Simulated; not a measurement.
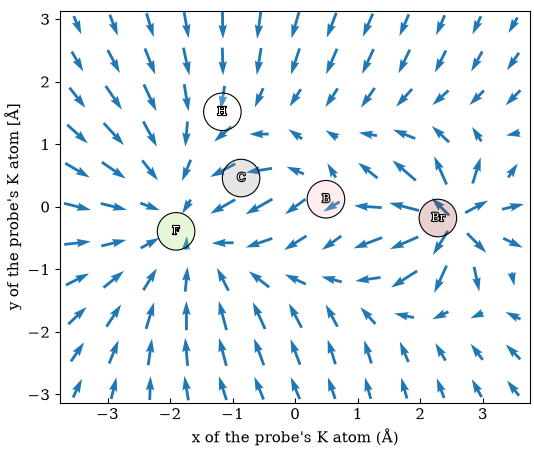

CHBBrF (SMILES FC=BBr) with the probe K+. 
- The probe is moved over a plane parallel to the molecule's main plane, 2.70 Å above it.
- Coordinates scanned: (1) x of the probe's K atom; (2) y of the probe's K atom.
- Nothing is relaxed (molecule and probe rigid).
- Grid: 13 × 11 points.
- Points are written as (first, second).
- Method: RKS SPW92 (LDA)/def2-TZVP.

In the figure: arrows along the force (downhill), their lengths compressed, labelled circles for the molecule's atoms, projected on the plane.

The arrows alone are given. Where is the energy lowest?

The arrows converge at about (−1.80 Å, −0.33 Å) (read from the interpolated surface).

The energy map of the same scan:

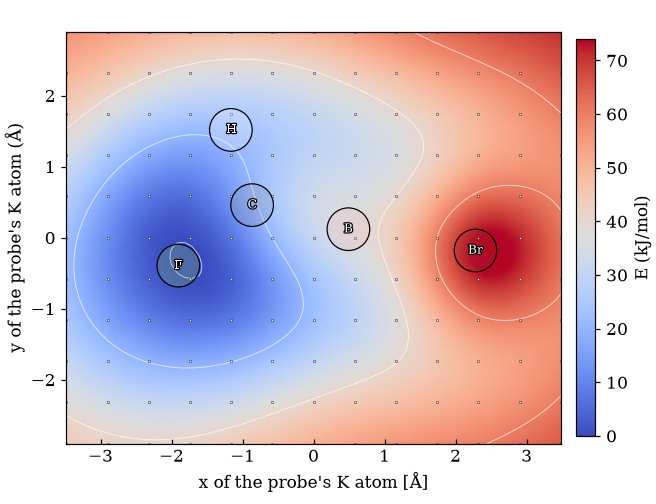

Energies are in kJ/mol, from the lowest grid point; between grid points the surface is interpolated.

Run time: the run behind this (6 atoms in its input) needed 12 min of wall time on one thread of Arm Neoverse V1. The host was shared with other jobs. The program was a development build.
